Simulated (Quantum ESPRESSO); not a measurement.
# Collinear magnetic orders of two Mn on Si sites of Si, 3.84 Å apart with Quantum ESPRESSO, part 2 of 2

Wanted: the moments of two Mn on Si sites of Si, 3.84 Å apart and the energy of each order that was tried.

Quantum ESPRESSO 7.5; PBE; plane waves with GBRV 1.5 PBE potentials, no spin-orbit coupling.

So far, integrated |m| (μB): step 2 (run 1, typed as ferro ++) 7.33.

## (3) Start 2: antiferro +−

The input, pw.in:

```
&CONTROL
  calculation = 'scf'
  prefix = 'pwscf'
  outdir = './tmp'
  pseudo_dir = './pseudo'
  disk_io = 'nowf'
/
&SYSTEM
  ibrav = 0
  celldm(1) = 8
  nat = 16
  ntyp = 3
  ecutwfc = 40
  ecutrho = 280
  nbnd = 60
  occupations = 'smearing'
  smearing = 'fd'
  degauss = 0.00367493
  nspin = 2
  starting_magnetization(1) = 0.3333
  starting_magnetization(2) = 0
  starting_magnetization(3) = -0.3333
/
&ELECTRONS
  conv_thr = 3.2d-08
  electron_maxstep = 150
  mixing_beta = 0.3
/
ATOMIC_SPECIES
Mn1    54.9380 mn_pbe_v1.5.uspp.F.UPF
Si     28.0850 si_pbe_v1.uspp.F.UPF
Mn2    54.9380 mn_pbe_v1.5.uspp.F.UPF
CELL_PARAMETERS alat
   0.0000000000000    1.2828878228553    1.2828878228553
   1.2828878228553    0.0000000000000    1.2828878228553
   1.2828878228553    1.2828878228553    0.0000000000000
ATOMIC_POSITIONS crystal
Mn1     0.0000000000    0.0000000000    0.0000000000
Si      0.1250000000    0.1250000000    0.1250000000
Mn2     0.0000000000    0.0000000000    0.5000000000
Si      0.1250000000    0.1250000000    0.6250000000
Si      0.0000000000    0.5000000000    0.0000000000
Si      0.1250000000    0.6250000000    0.1250000000
Si      0.0000000000    0.5000000000    0.5000000000
Si      0.1250000000    0.6250000000    0.6250000000
Si      0.5000000000    0.0000000000    0.0000000000
Si      0.6250000000    0.1250000000    0.1250000000
Si      0.5000000000    0.0000000000    0.5000000000
Si      0.6250000000    0.1250000000    0.6250000000
Si      0.5000000000    0.5000000000    0.0000000000
Si      0.6250000000    0.6250000000    0.1250000000
Si      0.5000000000    0.5000000000    0.5000000000
Si      0.6250000000    0.6250000000    0.6250000000
K_POINTS automatic
4 4 4 0 0 0
```

On the command line:

```
OMP_NUM_THREADS=1 mpirun -n 4 pw.x -nk 4 -in pw.in > pw.out
```

The program printed:

```text
[banner, memory and clock lines left out]
Program PWSCF v.7.5 starts

     Message from routine setup:
     using ibrav=0 with symmetry is DISCOURAGED, use correct ibrav instead

     bravais-lattice index     =            0
     lattice parameter (alat)  =       8.0000  a.u.
     unit-cell volume          =    2162.0514 (a.u.)^3
     number of atoms/cell      =           16
     number of atomic types    =            3
     number of electrons       =        86.00
     number of Kohn-Sham states=           60
     kinetic-energy cutoff     =      40.0000  Ry
     charge density cutoff     =     280.0000  Ry
     scf convergence threshold =      3.2E-08
     mixing beta               =       0.3000
     number of iterations used =            8  plain     mixing
     Exchange-correlation=  SLA  PW   PBX  PBC
                           (   1   4   3   4   0   0   0)

     celldm(1)=   8.000000  celldm(2)=   0.000000  celldm(3)=   0.000000
     celldm(4)=   0.000000  celldm(5)=   0.000000  celldm(6)=   0.000000

     crystal axes: (cart. coord. in units of alat)
               a(1) = (   0.000000   1.282888   1.282888 )
               a(2) = (   1.282888   0.000000   1.282888 )
               a(3) = (   1.282888   1.282888   0.000000 )

     reciprocal axes: (cart. coord. in units 2 pi/alat)
               b(1) = ( -0.389746  0.389746  0.389746 )
               b(2) = (  0.389746 -0.389746  0.389746 )
               b(3) = (  0.389746  0.389746 -0.389746 )

     PseudoPot. # 1 for Mn read from file:
     mn_pbe_v1.5.uspp.F.UPF
     Pseudo is Ultrasoft + core correction, Zval = 15.0

     PseudoPot. # 2 for Si read from file:
     si_pbe_v1.uspp.F.UPF
     Pseudo is Ultrasoft + core correction, Zval =  4.0

     PseudoPot. # 3 for Mn read from file:
     mn_pbe_v1.5.uspp.F.UPF
     Pseudo is Ultrasoft + core correction, Zval = 15.0

     atomic species   valence    mass     pseudopotential
     Mn1              15.00    54.93800     Mn( 1.00)
     Si                4.00    28.08500     Si( 1.00)
     Mn2              15.00    54.93800     Mn( 1.00)

     Starting magnetic structure
     atomic species   magnetization
     Mn1             0.333
     Si              0.000
     Mn2            -0.333

      4 Sym. Ops. (no inversion) found

   Cartesian axes

     site n.     atom                  positions (alat units)
         1        Mn1    tau(   1) = (   0.0000000   0.0000000   0.0000000  )
         2        Si     tau(   2) = (   0.3207220   0.3207220   0.3207220  )
         3        Mn2    tau(   3) = (   0.6414439   0.6414439   0.0000000  )
         4        Si     tau(   4) = (   0.9621659   0.9621659   0.3207220  )
         5        Si     tau(   5) = (   0.6414439   0.0000000   0.6414439  )
         6        Si     tau(   6) = (   0.9621659   0.3207220   0.9621659  )
         7        Si     tau(   7) = (   1.2828878   0.6414439   0.6414439  )
         8        Si     tau(   8) = (   1.6036098   0.9621659   0.9621659  )
         9        Si     tau(   9) = (   0.0000000   0.6414439   0.6414439  )
        10        Si     tau(  10) = (   0.3207220   0.9621659   0.9621659  )
        11        Si     tau(  11) = (   0.6414439   1.2828878   0.6414439  )
        12        Si     tau(  12) = (   0.9621659   1.6036098   0.9621659  )
        13        Si     tau(  13) = (   0.6414439   0.6414439   1.2828878  )
        14        Si     tau(  14) = (   0.9621659   0.9621659   1.6036098  )
        15        Si     tau(  15) = (   1.2828878   1.2828878   1.2828878  )
        16        Si     tau(  16) = (   1.6036098   1.6036098   1.6036098  )

     number of k points=    18  Fermi-Dirac smearing, width (Ry)=  0.0037
                       cart. coord. in units 2pi/alat
        k(    1) = (   0.0000000   0.0000000   0.0000000), wk =   0.0156250
        k(    2) = (   0.0974364   0.0974364  -0.0974364), wk =   0.0625000
        k(    3) = (  -0.1948728  -0.1948728   0.1948728), wk =   0.0312500
        k(    4) = (   0.1948728   0.0000000   0.0000000), wk =   0.0625000
        k(    5) = (  -0.0974364  -0.2923093   0.2923093), wk =   0.1250000
        [... 13 further k-points ...]

     Dense  grid:   171471 G-vectors     FFT dimensions: (  80,  80,  80)

     Smooth grid:    74129 G-vectors     FFT dimensions: (  60,  60,  60)

     Check: negative core charge=   -0.000010
     Generating pointlists ...
     new r_m :   0.2291 (alat units)  1.8332 (a.u.) for type    1
     new r_m :   0.2291 (alat units)  1.8332 (a.u.) for type    2
     new r_m :   0.2291 (alat units)  1.8332 (a.u.) for type    3

     Initial potential from superposition of free atoms

     starting charge      84.9904, renormalised to      86.0000
     Starting wfcs are   82 randomized atomic wfcs

     Self-consistent Calculation

     iteration #  1     ecut=    40.00 Ry     beta= 0.30
     Davidson diagonalization with overlap
     ethr =  1.00E-02,  avg # of iterations =  4.0

     Threshold (ethr) on eigenvalues was too large:
     Diagonalizing with lowered threshold

     Davidson diagonalization with overlap
     ethr =  9.47E-04,  avg # of iterations =  1.3

     total energy              =    -556.30030193 Ry
     estimated scf accuracy    <       0.89929678 Ry

     total magnetization       =     0.00 Bohr mag/cell
     absolute magnetization    =     8.00 Bohr mag/cell

     iteration #  2     ecut=    40.00 Ry     beta= 0.30
     Davidson diagonalization with overlap
     ethr =  1.05E-03,  avg # of iterations =  2.4

     total energy              =    -556.31198758 Ry
     estimated scf accuracy    <       0.95591259 Ry

     total magnetization       =    -0.00 Bohr mag/cell
     absolute magnetization    =     7.18 Bohr mag/cell

     [... further iterations left out ...]

     iteration # 14     ecut=    40.00 Ry     beta= 0.30
     Davidson diagonalization with overlap
     ethr =  2.29E-10,  avg # of iterations =  2.9

     total energy              =    -556.46943680 Ry
     estimated scf accuracy    <       0.00000007 Ry

     total magnetization       =    -0.00 Bohr mag/cell
     absolute magnetization    =     6.87 Bohr mag/cell

     iteration # 15     ecut=    40.00 Ry     beta= 0.30
     Davidson diagonalization with overlap
     ethr =  7.93E-11,  avg # of iterations =  4.5

     Magnetic moment per site  (integrated on atomic sphere of radius R)
     atom   1 (R=0.229)  charge= 12.9967  magn=  2.7091
     atom   2 (R=0.229)  charge=  1.8354  magn=  0.0000
     atom   3 (R=0.229)  charge= 12.9966  magn= -2.7092
     atom   4 (R=0.229)  charge=  1.8354  magn=  0.0000
     atom   5 (R=0.229)  charge=  1.8131  magn= -0.0000
     atom   6 (R=0.229)  charge=  1.8285  magn= -0.0685
     atom   7 (R=0.229)  charge=  1.8131  magn= -0.0000
     atom   8 (R=0.229)  charge=  1.8286  magn=  0.0685
     atom   9 (R=0.229)  charge=  1.8131  magn= -0.0000
     atom  10 (R=0.229)  charge=  1.8285  magn= -0.0685
     atom  11 (R=0.229)  charge=  1.8131  magn= -0.0000
     atom  12 (R=0.229)  charge=  1.8286  magn=  0.0685
     atom  13 (R=0.229)  charge=  1.8180  magn=  0.0051
     atom  14 (R=0.229)  charge=  1.8231  magn= -0.0000
     atom  15 (R=0.229)  charge=  1.8180  magn= -0.0051
     atom  16 (R=0.229)  charge=  1.8231  magn= -0.0000

     End of self-consistent calculation

     [... lines left out ...]
     the Fermi energy is     6.4990 ev

!    total energy              =    -556.46943717 Ry
     estimated scf accuracy    <          5.8E-09 Ry
     smearing contrib. (-TS)   =      -0.00262314 Ry
     internal energy E=F+TS    =    -556.46681403 Ry

     The total energy is F=E-TS. E is the sum of the following terms:
     one-electron contribution =    -372.51049284 Ry
     hartree contribution      =     217.02487392 Ry
     xc contribution           =    -113.31475628 Ry
     ewald contribution        =    -287.66643883 Ry

     total magnetization       =    -0.00 Bohr mag/cell
     absolute magnetization    =     6.87 Bohr mag/cell

     convergence has been achieved in  15 iterations
```

Elapsed: 4.6 min, on 4 MPI ranks of Intel Xeon Platinum 8488C (Sapphire Rapids), shared host; peak memory 1.7 GiB; 18 min of CPU time.

Spin moment in the atom's sphere by atom:

| atom | spin moment in the atom's sphere (μB) |
| --- | --- |
| Mn1 | 2.71 |
| Si2 | 0.00 |
| Mn3 | -2.71 |
| Si4 | 0.00 |
| Si5 | 0.00 |
| Si6 | -0.07 |
| Si7 | 0.00 |
| Si8 | 0.07 |
| Si9 | 0.00 |
| Si10 | -0.07 |
| Si11 | 0.00 |
| Si12 | 0.07 |
| Si13 | 0.01 |
| Si14 | 0.00 |
| Si15 | -0.01 |
| Si16 | 0.00 |

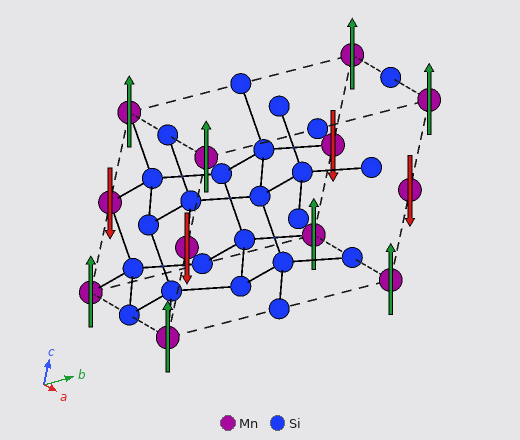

Spin moment in the atom's sphere as arrows, the longest 2.71 μB. Up and down stand for the sign. Arrows give size and sign along the axis of quantisation, drawn up and down the page. The two directions have two colours. Bonds to atoms that aren't drawn are left out. Some periodic images of atoms are drawn too.

Read from the output:

| Quantity | Value |
| --- | --- |
| smearing term TS | 0.03569 eV |
| net moment | 0 μB |
| integrated \|m\| | 6.871 μB |
| final state | antiferromagnetic |

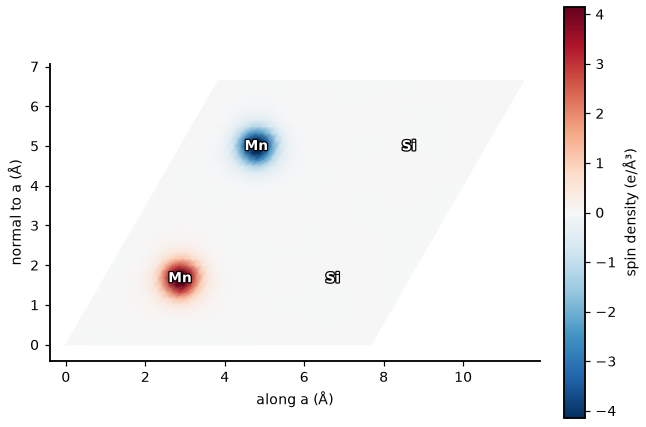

Spin density in the ac plane at fractional y = 0.000, with atoms of Mn and Si within 0.2 Å of it. The map starts off the cell's origin, so that atoms lie inside it.

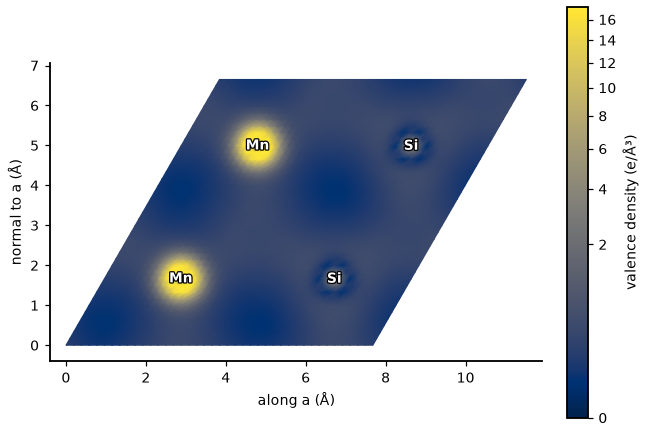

Valence density in the ac plane at fractional y = 0.000, with atoms of Mn and Si within 0.2 Å of it. It is the smooth field of the valence electrons, not physical close to the nuclei. The map starts off the cell's origin, so that atoms lie inside it. The colour scale is stretched toward low values.

## (4) The states side by side

An order is kept where moments of 0.15 μB or more survive with the typed signs; meshes match where a doubled cell samples the same k points as the first cell.

Orders:

| start | final state | typed order kept | energy over the lowest (meV a seeded atom) | largest site moment (μB) | net moment (μB a cell of the first run) | mesh matched | CPU time (s) |
| --- | --- | --- | --- | --- | --- | --- | --- |
| ferro ++ | ferromagnetic | yes | 0 | 2.826 | 5.815 | yes | 1062 |
| antiferro +- | antiferromagnetic | yes | 68.33 | 2.709 | 0 | yes | 1097 |

## (5) Results

```
lowest state found      : ferromagnetic (from ferro ++)
largest site moment     : 2.83 μB
next state with moments : antiferromagnetic, 68.3 meV a seeded atom higher
```

Only these 2 starts were compared; other wavevectors, canted and longer-period orders were not. The cell was built by rule and the atoms were not relaxed, which can move these energies.

[Logs and program files are shortened in this print: banners, set-up blocks, solver, clock and traceback lines can be left out without a mark of their own.]

[Logs are printed without paths, hosts, clocks, repeated set-up lines and the standing remarks that a program may print on its own settings, such as how far it seeks lower states.]

[Hosts, paths, dates, database ids (printed as entryN), source tags and the programs' standing remarks are cut or masked in the printed files.]

[Where a cell is said to come from a database of computed structures, the database is the Materials Project.]
